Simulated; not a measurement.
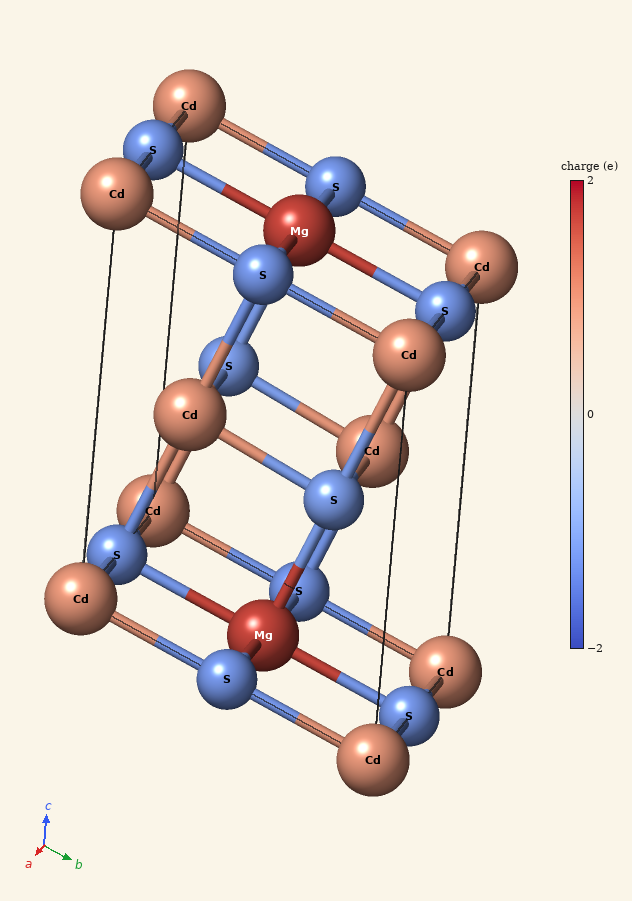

This ball-and-stick model is shown slightly off an axis. Atoms at the boundary of the cell (the run's own, in a reduced setting) (the box) are drawn once for each face, edge or corner they touch. The atoms of this MgCd₃S₄ cell are coloured by their Bader charge.

Run with an electronic-structure code, DFT PBE, scalar-relativistic, plane waves, PAW and these settings: plane waves up to 420 eV, k-points about 0.16 Å⁻¹ apart, Gaussian smearing of 0.01 eV, no spin polarisation.

### Give the charges by element.

Most positive: Mg; most negative: S. Charges: about Mg +1.7 e; Cd +0.9 e; S -1.2 to -1.1 e.

Origin of the cell: a structure type filled with these elements by a generator (whether the compound takes this form wasn't checked). Earlier steps of the study, as a rule a relaxation of our own, may have changed the cell and positions, so they can lie some per cent off the listed ones. It went into a calculation with the program.

Timing: the PBE single point behind this (8 atoms in its input) needed 4.9 min on one thread of AMD EPYC (Zen 3), with a peak memory of 1.3 GiB. The host was shared, so the time is rough. The program was a development build.
